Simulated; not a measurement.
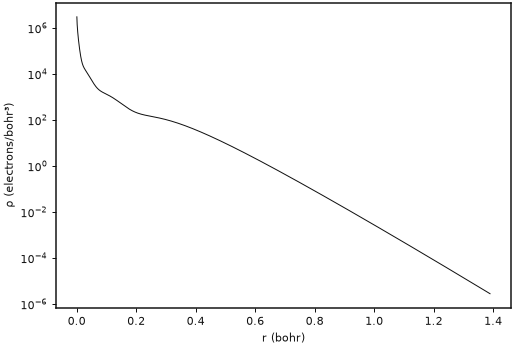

Pu³⁵⁺ (Z = 94, 59 electrons); electrons: [Kr] 4d10 4f13 (4f5/2: 6, 4f7/2: 7). Method: Dirac Kohn-Sham, LB94 model potential, spin-unpolarised, spherical densities, finite nucleus; computed with the in-house radial solver.

The plot shows the electron density ρ(r) on a logarithmic scale.

Describe it and give its main numbers.

The density falls from 3.1×10⁶ electrons/bohr³ at the inner end (r = 0.00053 bohr) to 0.001 at r = 1.06 bohr, a common measure of the size of an atom or ion. The steps in the slope mark the shells; the radial density has its minima at 0.018, 0.073 and 0.21 bohr.

Run time: the run behind this took 0.14 s on one thread (processor not recorded).
